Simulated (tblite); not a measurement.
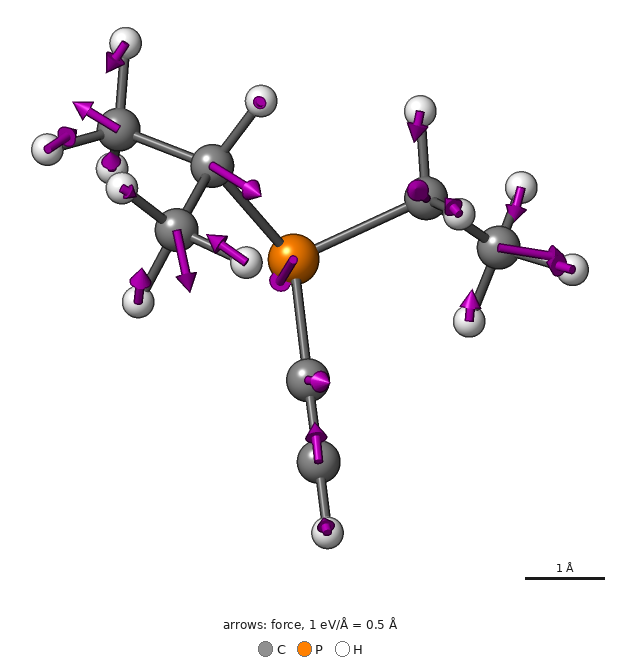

Starting geometry of C$_{7}$H$_{13}$P with the computed forces as purple arrows. The picture is a ball-and-stick view, seen at a tilt.

Method: GFN2-xTB geometry optimisation, gas phase (tblite 0.8.0). 

> What follows when this structure is relaxed?

It isn't relaxed: the largest force vector, on a C atom, is 2.59 eV/Å. The final displacements have little in common with the starting forces (cosine between the two patterns 0.16). The largest moves after the best rigid fit, 1.59 Å, are those of H atoms. By element the largest moves are H 1.59 Å, C 0.90 Å, P 0.28 Å. Some distances before and after: C–P 1.814 → 1.769 Å, C–H 1.134 → 1.089 Å, C–C 1.491 → 1.525 Å, C–H 1.116 → 1.094 Å. Bond angles that change, for instance: C–P–C 108.5° → 96.4°, C–P–C 105.9° → 96.7°, C–C–H 105.1° → 110.4°. Among other motions, groups turn about C–P by about 55°, C–C by about 50°, C–C by about 50°. After 229 geometry steps the energy has fallen by 105.7 kJ/mol.
